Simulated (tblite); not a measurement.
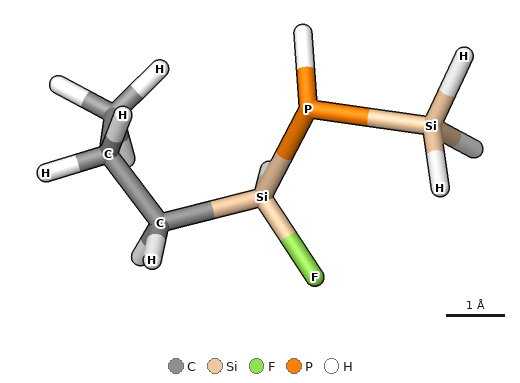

Figure 1. The structure as given in the input (stick view, seen at a tilt).

**Geometry relaxation of C$_{3}$H$_{12}$FPSi$_{2}$ (charge +1) (part 1 of 2)**

The run: geometry relaxation of C$_{3}$H$_{12}$FPSi$_{2}$, charge +1, multiplicity 2. Method and program: GFN2-xTB geometry optimisation, gas phase (tblite 0.8.0).

It belongs to a series of runs on one base structure; here: electron removed.

Input file:
```
{"job": {"kind": "relax", "xc": "GFN2-xTB", "basis": "xTB"}, "charge": 1, "multiplicity": 2}
C     -2.482700     0.588100     0.265400
C     -1.986800    -0.751900     0.724300
C     -1.093000    -1.289500    -0.359800
Si     0.344900    -0.163400    -0.737800
F      1.365500    -1.000800    -1.773400
P      1.498100     0.400300     1.026400
Si     3.662900     0.590700     0.615800
H     -1.806900     1.409100     0.618700
H     -2.536900     0.556200    -0.826100
H     -3.488700     0.788500     0.692500
H     -2.894300    -1.410500     0.843300
H     -1.456300    -0.698000     1.702700
H     -0.822800    -2.327700    -0.181500
H     -1.721200    -1.283400    -1.285800
H     -0.146200     1.068400    -1.406400
H      1.056700     1.707700     1.510000
H      3.878300     1.274800    -0.656000
H      4.336800     1.288700     1.724100
H      4.282800    -0.737900     0.526300
```

The first line tells a small driver script what to run in tblite; the rest is the geometry in Å.

Command:
```bash
OMP_NUM_THREADS=1 python <driver script> task.json out
```

Log:
```
step      E/eV     max force
  0    -621.46432    2.368
  1    -621.74114    1.271
  2    -621.85191    0.887
  3    -621.89941    0.610
  4    -621.99123    0.713
  5    -622.02701    0.660
  6    -622.06541    0.456
  7    -622.08824    0.430
  8    -622.10758    0.363
  9    -622.12262    0.409
 10    -622.13610    0.393
 11    -622.14590    0.294
 12    -622.15424    0.285
 13    -622.16107    0.245
 14    -622.16856    0.234
 15    -622.17563    0.227
 16    -622.18055    0.167
 17    -622.18380    0.113
 18    -622.18664    0.151
 19    -622.19039    0.227
 20    -622.19507    0.243
 21    -622.19903    0.178
 22    -622.20175    0.140
 23    -622.20434    0.172
 24    -622.20783    0.221
 25    -622.21196    0.212
 26    -622.21563    0.120
 27    -622.21824    0.104
 28    -622.22040    0.119
 29    -622.22292    0.148
 30    -622.22516    0.097
 31    -622.22667    0.081
 32    -622.22779    0.069
 33    -622.22904    0.114
 34    -622.23057    0.122
 35    -622.23228    0.092
 36    -622.23411    0.089
 37    -622.23624    0.109
 38    -622.23898    0.164
 39    -622.24222    0.172
 40    -622.24538    0.158
 41    -622.24786    0.116
 42    -622.24976    0.145
 43    -622.25146    0.106
 44    -622.25298    0.071
 45    -622.25388    0.088
 46    -622.25527    0.117
 47    -622.25649    0.120
 48    -622.25776    0.089
 49    -622.25886    0.083
 50    -622.25995    0.090
 51    -622.26110    0.098
 52    -622.26216    0.070
 53    -622.26305    0.064
 54    -622.26370    0.080
 55    -622.26465    0.089
 56    -622.26582    0.083
 57    -622.26694    0.072
 58    -622.26780    0.072
 59    -622.26858    0.072
 60    -622.26945    0.074
 61    -622.27040    0.074
 62    -622.27140    0.082
 63    -622.27252    0.104
 64    -622.27366    0.142
 65    -622.27554    0.146
 66    -622.27801    0.111
 67    -622.27958    0.118
 68    -622.28062    0.107
 69    -622.28206    0.075
 70    -622.28366    0.070
 71    -622.28510    0.066
 72    -622.28617    0.069
 73    -622.28691    0.078
 74    -622.28750    0.081
 75    -622.28820    0.071
 76    -622.28907    0.055
 77    -622.28986    0.045
 78    -622.29021    0.044
 79    -622.29052    0.053
 80    -622.29088    0.051
 81    -622.29139    0.047
 82    -622.29190    0.048
 83    -622.29228    0.046
 84    -622.29252    0.039
 85    -622.29275    0.036
 86    -622.29304    0.040
 87    -622.29339    0.044
 88    -622.29380    0.054
 89    -622.29424    0.053
 90    -622.29473    0.060
 91    -622.29526    0.057
 92    -622.29585    0.070
 93    -622.29652    0.078
 94    -622.29741    0.084
 95    -622.29842    0.071
 96    -622.29941    0.070
 97    -622.30010    0.056
 98    -622.30075    0.061
 99    -622.30153    0.064
100    -622.30255    0.076
101    -622.30368    0.073
102    -622.30450    0.066
103    -622.30502    0.069
104    -622.30564    0.057
105    -622.30636    0.044
106    -622.30694    0.046
107    -622.30731    0.049
108    -622.30768    0.045
109    -622.30822    0.043
110    -622.30895    0.058
111    -622.30966    0.061
112    -622.31020    0.050
113    -622.31061    0.041
114    -622.31096    0.041
115    -622.31132    0.047
116    -622.31167    0.044
117    -622.31203    0.046
118    -622.31243    0.050
119    -622.31285    0.046
120    -622.31328    0.051
121    -622.31378    0.056
122    -622.31438    0.050
123    -622.31507    0.061
124    -622.31569    0.058
125    -622.31617    0.051
126    -622.31655    0.046
127    -622.31690    0.055
128    -622.31724    0.048
129    -622.31765    0.041
130    -622.31793    0.044
131    -622.31825    0.042
132    -622.31853    0.035
133    -622.31875    0.030
134    -622.31894    0.026
135    -622.31908    0.025
136    -622.31916    0.019
137    -622.31921    0.016
138    -622.31926    0.013
139    -622.31931    0.013
140    -622.31936    0.015
141    -622.31940    0.013
142    -622.31943    0.012
143    -622.31946    0.010
144    -622.31949    0.010
145    -622.31951    0.010
146    -622.31952    0.011
147    -622.31954    0.010
```

Trajectory as extended XYZ (Å, eV, eV/Å), 12 of the 148 frames kept, from step=0 to step=147:
```
19
Properties=species:S:1:pos:R:3:forces:R:3 step=0 energy=-621.46432
C    -2.4827    0.5881    0.2654   -0.4780   1.2030   0.7250
C    -1.9868   -0.7519    0.7243   -0.5620  -0.6230   0.8360
C    -1.0930   -1.2895   -0.3598   -0.7110  -0.7430  -0.7450
Si    0.3449   -0.1634   -0.7378    0.1710  -0.5510  -2.2970
F     1.3655   -1.0008   -1.7734   -0.8650   1.0060   1.1950
P     1.4981    0.4003    1.0264   -0.1760   1.2320   1.2840
Si    3.6629    0.5907    0.6158    1.9770  -0.1370   0.1960
H    -1.8069    1.4091    0.6187   -0.5840  -0.5540  -0.4720
H    -2.5369    0.5562   -0.8261   -0.2880   0.4590   0.3320
H    -3.4887    0.7885    0.6925    0.6370   0.0850  -0.4010
H    -2.8943   -1.4105    0.8433    0.9630   0.3100  -0.0060
H    -1.4563   -0.6980    1.7027   -0.4100  -0.0760  -0.5150
H    -0.8228   -2.3277   -0.1815    0.2180  -0.0910   0.0340
H    -1.7212   -1.2834   -1.2858    0.4860  -0.3280   0.4250
H    -0.1462    1.0684   -1.4064    0.4540  -0.2730   0.0710
H     1.0567    1.7077    1.5100    0.2020  -1.0860  -0.4620
H     3.8783    1.2748   -0.6560   -0.2950   0.1540  -0.1350
H     4.3368    1.2887    1.7241   -0.3870   0.0300  -0.0720
H     4.2828   -0.7379    0.5263   -0.3490  -0.0180   0.0060
19
Properties=species:S:1:pos:R:3:forces:R:3 step=13 energy=-622.16107
C    -2.5502    0.6215    0.3088   -0.0390   0.1120   0.0420
C    -2.0461   -0.7617    0.6969   -0.0270  -0.0300   0.0720
C    -1.1475   -1.3367   -0.3982   -0.0130  -0.0600  -0.0590
Si    0.2587   -0.1673   -0.8466    0.1540  -0.0090  -0.0710
F     1.4440   -0.8708   -1.6736   -0.0030  -0.0570  -0.0350
P     1.5884    0.4136    0.9499   -0.2030  -0.1310   0.0420
Si    3.8621    0.5898    0.6391   -0.0060  -0.0040  -0.0010
H    -1.8438    1.3893    0.6141    0.0730   0.0690  -0.0290
H    -2.6867    0.6901   -0.7668   -0.1070  -0.0080  -0.0240
H    -3.4989    0.8524    0.7787   -0.0700  -0.0380   0.0870
H    -2.8812   -1.4380    0.8695   -0.0590  -0.0330  -0.0780
H    -1.4859   -0.7015    1.6305    0.0190   0.0070   0.1090
H    -0.7688   -2.3206   -0.1136    0.0970  -0.0210   0.1050
H    -1.7568   -1.5100   -1.2877   -0.0220   0.0220  -0.0730
H     0.0508    1.1081   -1.5051   -0.0230   0.0870  -0.1110
H     1.0596    1.5936    1.4391    0.0090   0.0460   0.0180
H     3.8268    1.3097   -0.6313    0.0960   0.0760  -0.0950
H     4.3271    1.3588    1.7816    0.0450   0.0220   0.0760
H     4.2386   -0.8111    0.5374    0.0790  -0.0480   0.0270
19
Properties=species:S:1:pos:R:3:forces:R:3 step=27 energy=-622.21824
C    -2.6055    0.6452    0.3500    0.0510  -0.0810   0.0170
C    -2.0626   -0.7428    0.6792   -0.0060  -0.0720  -0.0010
C    -1.1227   -1.3024   -0.3974   -0.0120   0.0170  -0.0200
Si    0.2688   -0.1477   -0.9201    0.0410   0.0080  -0.0760
F     1.4209   -0.9275   -1.7246    0.0330  -0.0550  -0.0200
P     1.5793    0.3607    0.9083    0.0430   0.0140  -0.0240
Si    3.8710    0.5865    0.6646    0.0590   0.0130   0.0090
H    -1.8556    1.4153    0.5339    0.0020  -0.0350  -0.0470
H    -2.9127    0.7017   -0.6932   -0.0340  -0.0200   0.0790
H    -3.4690    0.8647    0.9745    0.0530   0.0080  -0.0460
H    -2.8917   -1.4424    0.7746   -0.0750   0.0050   0.0690
H    -1.5425   -0.7180    1.6411   -0.0080   0.0410  -0.0210
H    -0.6731   -2.2403   -0.0485   -0.0800   0.0170   0.0190
H    -1.7125   -1.5597   -1.2808   -0.0130   0.0150  -0.0030
H     0.1094    1.0852   -1.6680   -0.0310   0.0990  -0.0080
H     1.0727    1.5485    1.4036   -0.0150   0.0380   0.0200
H     3.9148    1.3372   -0.5969    0.0130  -0.0260   0.0400
H     4.2888    1.3460    1.8381   -0.0210  -0.0090   0.0110
H     4.3123   -0.8010    0.5847   -0.0010   0.0250   0.0020
19
Properties=species:S:1:pos:R:3:forces:R:3 step=40 energy=-622.24538
C    -2.6187    0.6227    0.3588   -0.0470   0.1020  -0.0300
C    -2.0651   -0.7570    0.6902   -0.0470   0.0610  -0.0110
C    -1.1495   -1.2908   -0.4166   -0.0170  -0.0240   0.0180
Si    0.2472   -0.1430   -0.9714   -0.0050  -0.0230  -0.0060
F     1.3509   -0.9887   -1.7769   -0.0050   0.0370  -0.0070
P     1.6089    0.4181    0.8042    0.1120  -0.0330   0.0540
Si    3.9247    0.6062    0.7162   -0.0870  -0.0050   0.0050
H    -1.8207    1.3706    0.3690   -0.0850  -0.0610   0.0220
H    -3.0757    0.6292   -0.6319    0.0240  -0.0380   0.1260
H    -3.3777    0.9261    1.0808    0.1220  -0.0710  -0.0710
H    -2.8881   -1.4623    0.8150   -0.0190   0.0350   0.0140
H    -1.5235   -0.7205    1.6400    0.0210   0.0370  -0.0550
H    -0.7091   -2.2359   -0.0820    0.0240  -0.0330  -0.0470
H    -1.7569   -1.5288   -1.2953    0.0020   0.0120   0.0350
H     0.0898    1.1048   -1.7027   -0.0190  -0.0160  -0.0360
H     1.0777    1.5516    1.3965   -0.0160  -0.0130  -0.0340
H     4.0513    1.3462   -0.5374    0.0450   0.0790  -0.0420
H     4.2529    1.3354    1.9330   -0.0010   0.0320   0.0390
H     4.3719   -0.7746    0.6333   -0.0040  -0.0780   0.0280
19
Properties=species:S:1:pos:R:3:forces:R:3 step=53 energy=-622.26305
C    -2.6337    0.6181    0.3672   -0.0130   0.0110   0.0000
C    -2.0513   -0.7479    0.6985    0.0190  -0.0040  -0.0210
C    -1.1747   -1.2947   -0.4348    0.0130   0.0060  -0.0070
Si    0.2319   -0.1617   -1.0063    0.0160  -0.0060  -0.0070
F     1.3198   -0.9969   -1.8411    0.0010  -0.0120  -0.0170
P     1.6494    0.4037    0.7362   -0.0570  -0.0080  -0.0290
Si    3.9563    0.6222    0.7550    0.0280   0.0130   0.0260
H    -1.8427    1.3589    0.2403   -0.0390  -0.0040   0.0430
H    -3.2138    0.5767   -0.5526    0.0140  -0.0090   0.0420
H    -3.2907    0.9481    1.1680    0.0150   0.0230  -0.0320
H    -2.8713   -1.4458    0.8767    0.0430  -0.0220  -0.0110
H    -1.4677   -0.6882    1.6219    0.0150   0.0250  -0.0420
H    -0.7451   -2.2576   -0.1356   -0.0210   0.0150   0.0000
H    -1.8031   -1.4986   -1.3075   -0.0190   0.0010   0.0520
H     0.0500    1.0783   -1.7470    0.0040  -0.0050  -0.0030
H     1.0863    1.5173    1.3346   -0.0050   0.0000  -0.0080
H     4.2025    1.4081   -0.4569   -0.0150  -0.0230   0.0040
H     4.2103    1.3420    1.9991   -0.0150  -0.0080   0.0200
H     4.3776   -0.7728    0.7073    0.0150   0.0070  -0.0080
19
Properties=species:S:1:pos:R:3:forces:R:3 step=67 energy=-622.27958
C    -2.6602    0.6186    0.4079    0.0150  -0.0580   0.0050
C    -1.9716   -0.7042    0.7152    0.0120   0.0130   0.0110
C    -1.1968   -1.2724   -0.4794    0.0040  -0.0020   0.0030
Si    0.2278   -0.2048   -1.1287   -0.0230   0.0320  -0.0190
F     1.2704   -1.0623   -1.9936   -0.0210  -0.0230   0.0100
P     1.6735    0.3766    0.5843   -0.0020  -0.0210   0.0240
Si    3.9696    0.6316    0.8663   -0.0140  -0.0270  -0.0530
H    -1.9427    1.3873    0.1274    0.0500   0.0140   0.0410
H    -3.3695    0.5074   -0.4044   -0.0450  -0.0520  -0.0960
H    -3.2106    0.9570    1.2795    0.0010   0.0570   0.0450
H    -2.7276   -1.4331    1.0133    0.0230   0.0080  -0.0130
H    -1.2948   -0.5721    1.5634    0.0490  -0.0010   0.0170
H    -0.7933   -2.2548   -0.2141    0.0100  -0.0240   0.0280
H    -1.8970   -1.4466   -1.3001   -0.0160   0.0160  -0.0170
H     0.0240    1.0309   -1.8661    0.0160   0.0420  -0.0380
H     1.0498    1.4510    1.1918    0.0000   0.0090   0.0080
H     4.3317    1.4327   -0.3045   -0.0170   0.0320   0.0140
H     4.0635    1.3125    2.1542   -0.0220  -0.0010   0.0020
H     4.4439   -0.7464    0.8105   -0.0220  -0.0140   0.0280
```

Run time: the GFN2-xTB geometry optimisation behind this (19 atoms in its input) took 1.2 s of wall time on one thread of Arm Neoverse V2, with a peak memory of 0.18 GiB. The host was shared, so the time is rough.
